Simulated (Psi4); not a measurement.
**CH2N (SMILES [H]/[C]=N\[H]), run twice**

Wanted: the energy of CH2N, OREMP2/6-31G* (density fitting, density fitting for correlation, Cartesian functions).

Program for the calculation: Psi4 1.11.

9 further runs of the same task are left out: 4 that didn't finish, 5 set aside as unsound or not needed.

### Step 1. The structure to begin with

CH2N has 4 atoms, charge 0, and is taken as a doublet. As SMILES, `[H]/[C]=N\[H]`. Geometry: relaxed at GFN2-xTB.

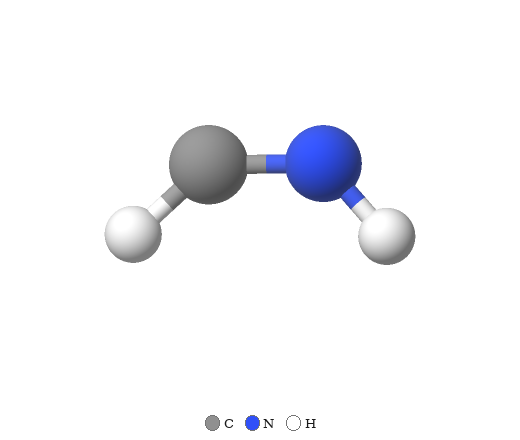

The structure, seen from a chosen angle (carbon grey, nitrogen blue, hydrogen white).

### Step 2. Try one

Contents of ch2n.py:

```python
import psi4

psi4.set_memory(1600000000)
psi4.set_num_threads(1)
psi4.set_output_file('psi4.out', False)

molecule = psi4.geometry("""
0 2
C      0.385180    -0.232320     0.515520
N      0.247250     0.607200    -0.344340
H     -0.141410    -1.107130     0.869550
H      0.058590    -1.107130     0.869550
""")

options = {'basis': '6-31G*', 'reference': 'uhf', 'freeze_core': True, 'cc_type': 'df', 'scf_type': 'df'}
psi4.set_options(options)

result, w = psi4.energy("oremp2", molecule=molecule, return_wfn=True)
print(f'oremp2 energy: {result:.10f} Eh')
```

Launch:

```
python ch2n.py
```

psi4.out:

```text
[...]
  Running in c1 symmetry.
[...]
  Nuclear repulsion =   30.627497930940724
[...]
  Multiplicity = 2
[...]
  Nalpha       = 8
  Nbeta        = 7
[...]
    Number of basis functions: 34
[...]
   @DF-UHF iter   1:   -91.79611225896031   -4.24139e-01   1.28008e-02 ADIIS/DIIS
[...]
   @DF-UHF iter  27:   -91.91036826620702   -1.06581e-12   4.88705e-09 DIIS
[...]
   @S^2 Observed:                8.916287855E-01
[...]
    Orbital Energies [Eh]
    ---------------------
    Alpha Occupied:
       1A    -15.593958     2A    -11.333226     3A     -1.367932
       4A     -1.167993     5A     -0.609076     6A     -0.538405
       7A     -0.487476     8A     -0.374496
    Alpha Virtual:
       9A      0.166324    10A      0.218370    11A      0.314665
      12A      0.428087    13A      0.564821    14A      0.721063
      15A      0.778968    16A      0.863611    17A      0.907475
      18A      1.022509    19A      1.061737    20A      1.079775
      21A      1.501197    22A      1.761830    23A      1.775615
      24A      1.805913    25A      1.946838    26A      2.192874
[...]
  @DF-UHF Final Energy:   -91.91036826620702
   => Energetics <=
    Nuclear Repulsion Energy =             30.6274979309407236
    One-Electron Energy =                -182.7949472003330698
    Two-Electron Energy =                  60.2570810031853128
    Total Energy =                        -91.9103682662070298
  UHF NO Occupations:
  HONO-2 :    6  A 1.9899554
  HONO-1 :    7  A 1.9383226
[...]
 Multipole Moments:
 ------------------------------------------------------------------------------------
     Multipole            Electronic (a.u.)      Nuclear  (a.u.)        Total (a.u.)
 ------------------------------------------------------------------------------------
 L = 1.  Multiply by 2.5417464519 to convert [e a0] to [Debye]
 Dipole X            :          0.1540575           -0.6129325           -0.4588750
 Dipole Y            :          0.9536351           -2.3102929           -1.3566578
 Dipole Z            :         -0.6624386            1.4230863            0.7606477
 Magnitude           :                                                    1.6216262
[...]
	Warning: cc_lambda option is changed to TRUE
	For this residual convergence, default PCG convergence is:     1.00e-07
[...]
	DF-SCS-MP2 Total Energy (a.u.)     :   -92.17096152491804
	DF-SOS-MP2 Total Energy (a.u.)     :   -92.16735433089390
	DF-SCSN-MP2 Total Energy (a.u.)    :   -92.03379012923509
[...]
	DF-MP2 Total Energy (a.u.)         :   -92.17817591296637
[...]
```

On the terminal:

```text
oremp2 energy: -92.2068127774 Eh
```

Run time: 25 s. Hardware: 1 thread of Intel Xeon Platinum 8259CL at 2.50GHz (Skylake/Cascade Lake), shared host; peak memory 0.19 GiB.

### Step 3. Reading the log

The run finished; that doesn't make the result usable.

What is wrong: two atoms lie on top of or far too near each other. As the program read them, the closest atoms are 0.20 Å apart, against 1.02 Å in the sound input.

### Step 4. The mended input

Contents of ch2n.py:

```python
import psi4

psi4.set_memory('1600 MB')
psi4.set_num_threads(1)
psi4.set_output_file('output.dat', False)

geom = psi4.geometry("""
0 2
C
N 1 1.209619
H 1 1.080707 2 137.65616
H 2 1.022551 1 130.64021 3 0.56616
units angstrom
""")

psi4.set_options({
    'basis': '6-31G*',
    'reference': 'uhf',
    'freeze_core': True,
    'cc_type': 'df',
    'scf_type': 'df',
})

e_tot = psi4.energy("oremp2")
print('E =', round(e_tot, 9))
```

Launch:

```
python ch2n.py
```

output.dat:

```text
[...]
  Running in c1 symmetry.
[...]
  Nuclear repulsion =   28.430500045825415
[...]
  Multiplicity = 2
[...]
  Nalpha       = 8
  Nbeta        = 7
[...]
    Number of basis functions: 34
[...]
   @DF-UHF iter   1:   -93.34146160513075   -6.78715e-01   8.31760e-03 DIIS/ADIIS
[...]
   @DF-UHF iter  18:   -93.38808637794062   -5.25802e-13   6.54503e-09 DIIS
[...]
   @S^2 Observed:                8.196167990E-01
[...]
    Orbital Energies [Eh]
    ---------------------
    Alpha Occupied:
       1A    -15.572375     2A    -11.294803     3A     -1.223839
       4A     -0.844824     5A     -0.717528     6A     -0.550071
       7A     -0.467032     8A     -0.339023
    Alpha Virtual:
       9A      0.174672    10A      0.244443    11A      0.293961
      12A      0.471453    13A      0.722226    14A      0.746032
      15A      0.807239    16A      0.868497    17A      0.977916
      18A      1.040002    19A      1.116003    20A      1.229825
      21A      1.280748    22A      1.471317    23A      1.766916
      24A      1.780927    25A      1.790510    26A      2.196386
[...]
  @DF-UHF Final Energy:   -93.38808637794062
   => Energetics <=
    Nuclear Repulsion Energy =             28.4305000458254149
    One-Electron Energy =                -182.1534849011399615
    Two-Electron Energy =                  60.3348984773739119
    Total Energy =                        -93.3880863779406241
  UHF NO Occupations:
  HONO-2 :    6  A 1.9966024
  HONO-1 :    7  A 1.9692723
[...]
 Multipole Moments:
 ------------------------------------------------------------------------------------
     Multipole            Electronic (a.u.)      Nuclear  (a.u.)        Total (a.u.)
 ------------------------------------------------------------------------------------
 L = 1.  Multiply by 2.5417464519 to convert [e a0] to [Debye]
 Dipole X            :          0.0011801           -0.0066714           -0.0054913
 Dipole Y            :         -0.4578067            1.3085314            0.8507247
 Dipole Z            :         -0.0049822           -0.1982304           -0.2032125
 Magnitude           :                                                    0.8746759
[...]
	Warning: cc_lambda option is changed to TRUE
	For this residual convergence, default PCG convergence is:     1.00e-07
[...]
	DF-SCS-MP2 Total Energy (a.u.)     :   -93.64405579666057
	DF-SOS-MP2 Total Energy (a.u.)     :   -93.64095580458310
	DF-SCSN-MP2 Total Energy (a.u.)    :   -93.50715822631516
[...]
	DF-MP2 Total Energy (a.u.)         :   -93.65025578081547
[...]
```

The script printed:

```text
E = -93.67666881
```

It took 17 s on 1 thread of Intel Xeon Platinum 8259CL at 2.50GHz (Skylake/Cascade Lake), shared host; peak memory 0.19 GiB.

### Step 5. What came out

At OREMP2/6-31G* (density fitting, density fitting for correlation, Cartesian functions):

| quantity | value |
| --- | --- |
| total energy | -93.67667 Eh |
| HOMO energy (Hartree–Fock orbitals) (highest over α and β) | -9.23 eV |
| LUMO energy (Hartree–Fock orbitals) (lowest over α and β) | 3.82 eV |
| correlation energy (2 core orbitals frozen) | -288.6 mEh |
| ⟨S²⟩ of the reference determinant | 0.820 |

In words: The first attempt's energy was +39.997 eV off this one.
